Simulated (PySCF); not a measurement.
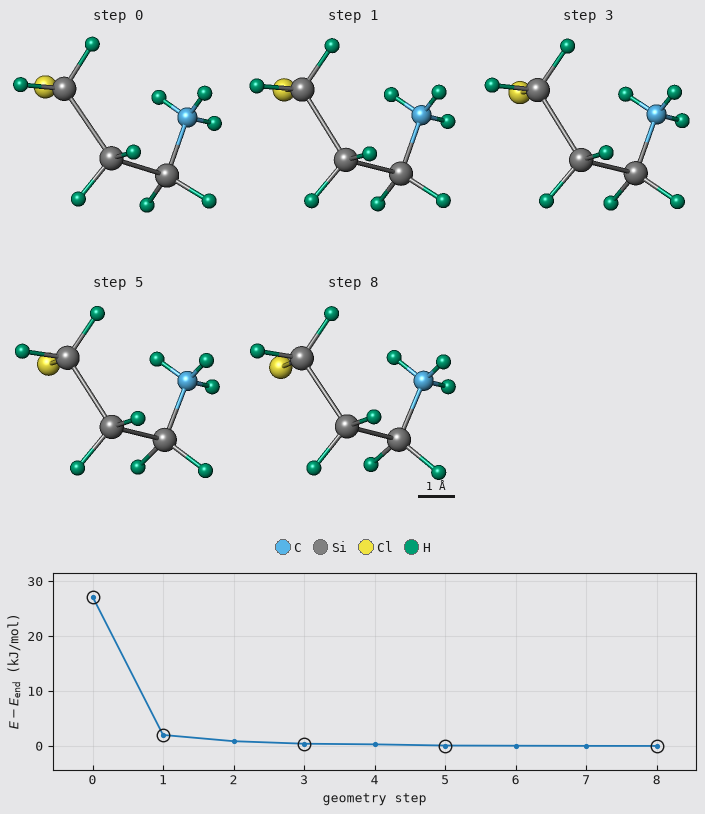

Frames of a relaxation of CH₉ClSi₃, marked on the history of the run. The picture is a ball-and-stick view, seen from a free direction.

The start comes from GFN2-xTB. Its atoms were then displaced at random by about 0.01 Å.

Method: PBE0-D3(BJ)/def2-SVP geometry optimisation, gas phase in PySCF 2.14.0, density-fitted response routines. 

Q: Describe the path.

A: The atom that moves furthest after the best rigid fit is the Cl atom (0.40 Å). Largest moves by element: Cl 0.40 Å, H 0.38 Å, Si 0.17 Å, C 0.15 Å. Near-neighbour distances that change, for instance: H–Si 1.414 → 1.492 Å, Cl–Si 2.045 → 2.090 Å, Si–Si 2.316 → 2.350 Å, H–Si 1.465 → 1.499 Å. Bond angles that change, for instance: Si–Si–Si 116.6° → 106.0°, Si–Si–H 112.9° → 107.9°, H–Si–H 103.7° → 108.5°. Over 8 geometry steps the energy falls by 27.2 kJ/mol. Cost: 73 s on 1 thread of Arm Neoverse V1 (shared host). From step 0 to 1: the Cl atom moves most (0.20 Å), energy −25.2 kJ/mol. From step 1 to 3: the Cl atom moves most (0.08 Å), energy −1.60 kJ/mol. From step 3 to 5: the Cl atom moves most (0.13 Å), energy −0.33 kJ/mol. From step 5 to 8: the Cl atom moves most (0.12 Å), energy −0.07 kJ/mol.

```tsv
step	E − E(0), kJ/mol
0	0.00
1	-25.21
2	-26.34
3	-26.80
4	-26.92
5	-27.13
6	-27.17
7	-27.20
8	-27.21
```
